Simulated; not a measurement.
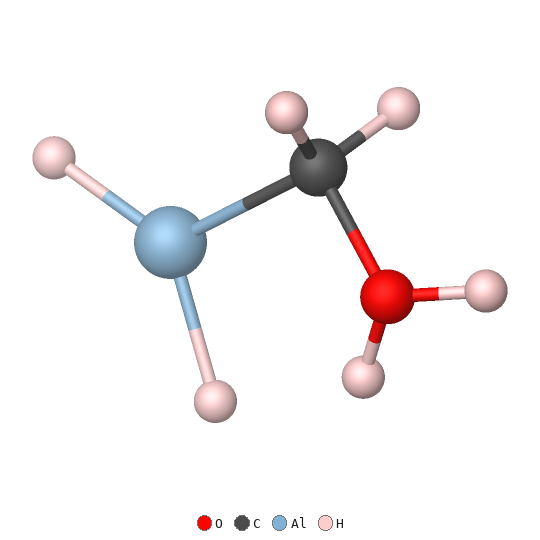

The species has charge +1 and is a spin singlet. The geometry was computed by an optimisation with PBE0-D4/def2-TZVP. No frequency run is at hand to confirm it as a minimum. Properties computed with RKS PBE0-D4/def2-TZVPP.

Predict the main results.

The species is CH6AlO(+) (`[OH2+][CH2][AlH2]`).
- HOMO energy (Kohn–Sham orbital): −13.73 eV
- LUMO energy (Kohn–Sham orbital): −6.22 eV
- HOMO–LUMO gap: 7.51 eV
- dispersion correction: −8.0 kJ/mol

Run time: the PBE0-D4/def2-TZVPP run behind this (9 atoms in its input) took 1.9 s on 2 threads of Arm Neoverse V2. The host was shared, so the time is rough. The program was a development build.
